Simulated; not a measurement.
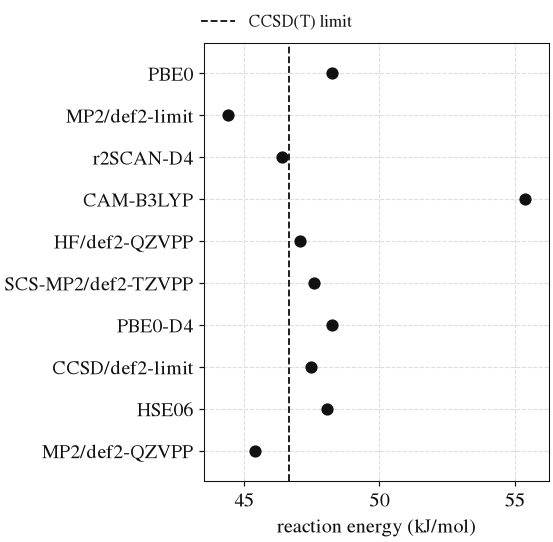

Electronic reaction energy of BSbNH₅ (N[BH][SbH2]) + HCl (Cl) → BSbH₃Cl (Cl[BH][SbH2]) + NH₃ (N) (SMILES in brackets) at several levels (functionals in def2-TZVPP unless a basis is named), isolated molecules at PBE0-D4 triple-zeta geometries, minima by their frequencies, no zero-point or thermal terms. The line is frozen-core CCSD(T) at the basis limit (MP2 extrapolated from triple and quadruple zeta, plus CCSD(T) less MP2 in a smaller set). No dispersion term is added to PBE0, CAM-B3LYP and HSE06. The distance of SCS-MP2/def2-TZVPP and MP2/def2-QZVPP to the limit includes basis error. Core potentials past Kr.

What range do the values span, the line included?

Answer. From 44.4 kJ/mol (MP2/def2-limit) to 55.4 kJ/mol (CAM-B3LYP).

Give the values.

Answer.
```tsv
level	kJ/mol	less CCSD(T) limit
PBE0	48.2	1.6
MP2/def2-limit	44.4	−2.3
r2SCAN-D4	46.4	−0.3
CAM-B3LYP	55.4	8.7
HF/def2-QZVPP	47.1	0.4
SCS-MP2/def2-TZVPP	47.6	0.9
PBE0-D4	48.2	1.6
CCSD/def2-limit	47.5	0.8
HSE06	48.1	1.4
MP2/def2-QZVPP	45.4	−1.3
CCSD(T) limit	46.7	0.0
```

Caveats: outer-core shells are correlated without core-valence functions, which makes the correlated values less sure; spin-orbit coupling is left out, and with Sb it can shift these values.
